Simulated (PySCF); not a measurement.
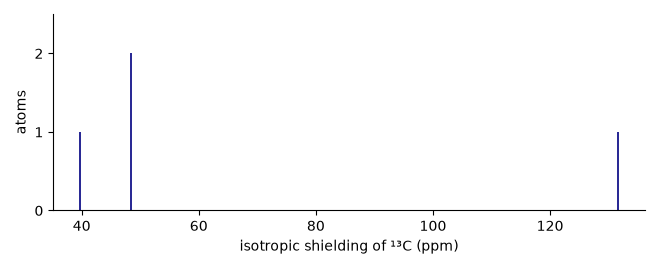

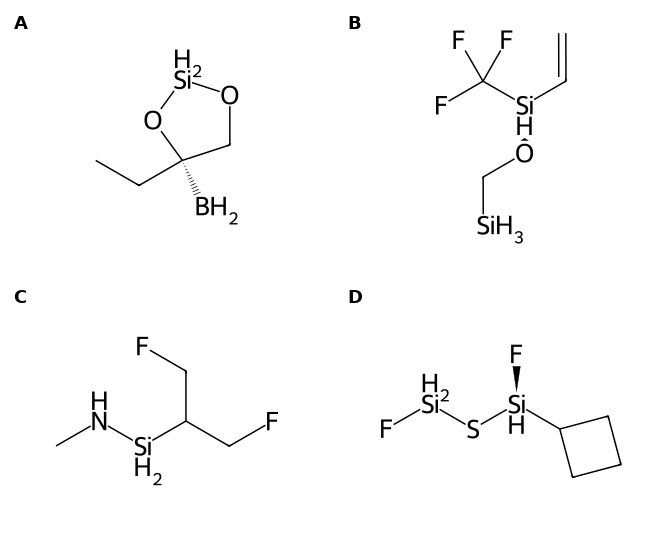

The sticks are computed shieldings of one of the molecules, for one fixed geometry (GFN2-xTB) with near-equal lines merged to their mean. Low shielding means a high chemical shift. Method: GIAO PBE0/pcSseg-1 NMR shielding, non-relativistic, gas phase (PySCF 2.14.0).

**Which molecule gives this pattern?**

B, `C=C[Si@@H](OC[SiH3])C(F)(F)F`. Its 4 C atoms give lines at 39.7, 48.4 (2 atoms), 131.6 ppm.

The geometry is semi-empirical. Around B, Si such bond lengths and angles can be off by a tenth of an ångström or more and by several degrees, and values that hang on the shape move with them.

Timing: 4 timed runs behind this (PBE0/pcSseg-1 NMR shielding; inputs of 19 atoms) took 89 s to 2.1 min of wall time each, on one thread of Intel Xeon at 2.5 GHz. The hosts were shared with other jobs.
